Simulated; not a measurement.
# Rings in amorphous Si₀.₉₀Ge₀.₁₀

Amorphous Si₀.₉₀Ge₀.₁₀ at 2.65 g/cm³. The cell comes from a melt at 3500 K, run with Tersoff's potential (1989) and cooled to 700 K at 3 K/ps; the structure is a snapshot at 700 K. The density was set from the start.

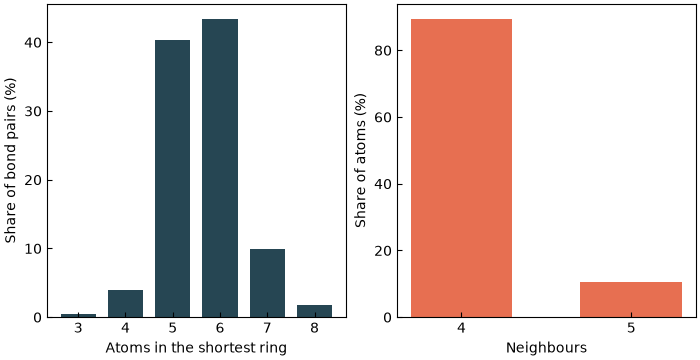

For every two bonds that meet at an atom, the left panel takes the smallest closed loop of bonds that runs through both. In crystalline silicon, germanium and diamond this is always a ring of six. Here 43 % of the pairs close in six atoms, 40 % in five and 10 % in seven. 89 % of the atoms have four neighbours and 11 % five. Odd rings can't occur in a diamond lattice, so they measure how far the network is from a crystal.

Values given without a source come from calculations.

The run (SCF, PBE, Si85Ge9, 94 atoms, k-mesh 1×1×1, cutoff 420 eV) took 11 s on 8 threads of Arm Neoverse V2, shared host.
